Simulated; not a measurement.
**Single-point calculation of Rb**

- system: Rb (Fd-3m, 2 atoms in the cell)
- method: DFT, LDA, plane waves, norm-conserving potentials

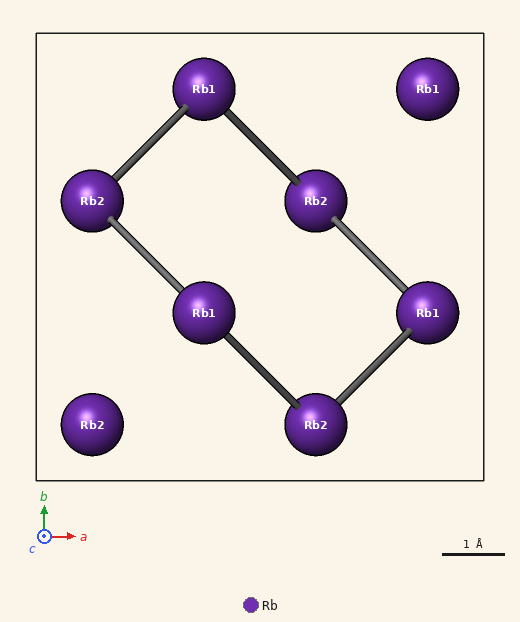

The input geometry (ball-and-stick view of the cell 4 times as large as that of the calculation, set on its symmetry axes, along the c axis; atoms are numbered from 1 in the order of the input). An atom can appear more than once, as a periodic image. Near neighbours in the periodic cell (some may lie outside the picture): Rb has 4 Rb at 3.13 Å.

**What the run reported**

```json
{"quantity": "outcome", "value": "refused by the program"}
{"quantity": "space group (tolerance 0.01 Å)", "value": "Fd-3m (227)"}
{"quantity": "hardware", "value": "1 thread of Arm Neoverse V1, 112 GiB of memory available, shared host"}
```

This input holds a deliberate fault: a keyword of another program (`kpoints.KSPACING`). The program refused the input: “YAML parse error: error: line 11 column 3: unknown field `KSPACING`, expected one of mp_grid, list, band_path, initial_grid, further_shifts --> <input>:11:3 | 9 | kpoints: 10 | mp_grid: { grid: [7, 7, 7] } 11 | KSPACING: 0.3 | ^ unknown field `KSPACING`, expected one of mp_grid, list, band_path, initial_grid, …”

**The input**
```yaml
crystal:
  lattice:
    - [0.0, 3.6183095309, 3.6183095309]
    - [3.6183095309, 0.0, 3.6183095309]
    - [3.6183095309, 3.6183095309, 0.0]
  atoms:
    - { symbol: Rb, position: [-0.125, -0.125, -0.125] }
    - { symbol: Rb, position: [0.125, 0.125, 0.125] }
kpoints:
  mp_grid: { grid: [7, 7, 7] }
  KSPACING: 0.3
scf:
  occupations: { method: fermi_dirac, width: 0.08 }
  max_iter: 50
hamiltonian:
  xc: lda
  pseudopotentials: { kind: nc }
output:
  forces: true
  stress: true
  eigenvalues: true
```

Launch command:
```bash
dft run input.yaml --threads 1 --pin off --max-ram 2048MiB --backend cpu --events-out ev --progress --plain --runs-dir out
```

**The program's output**
```
Error: YAML parse error: error: line 11 column 3: unknown field `KSPACING`, expected one of mp_grid, list, band_path, initial_grid, further_shifts
  --> <input>:11:3
   |
 9 | kpoints:
10 |   mp_grid: { grid: [7, 7, 7] }
11 |   KSPACING: 0.3
   |   ^ unknown field `KSPACING`, expected one of mp_grid, list, band_path, initial_grid, further_shifts
12 | scf:
13 |   occupations: { method: fermi_dirac, width: 0.08 }
   |
```

Timing: the run behind this (2 atoms in its input) lasted 0.02 s of wall time on one thread of Arm Neoverse V1. The machine was shared with other jobs. The program was a development build.
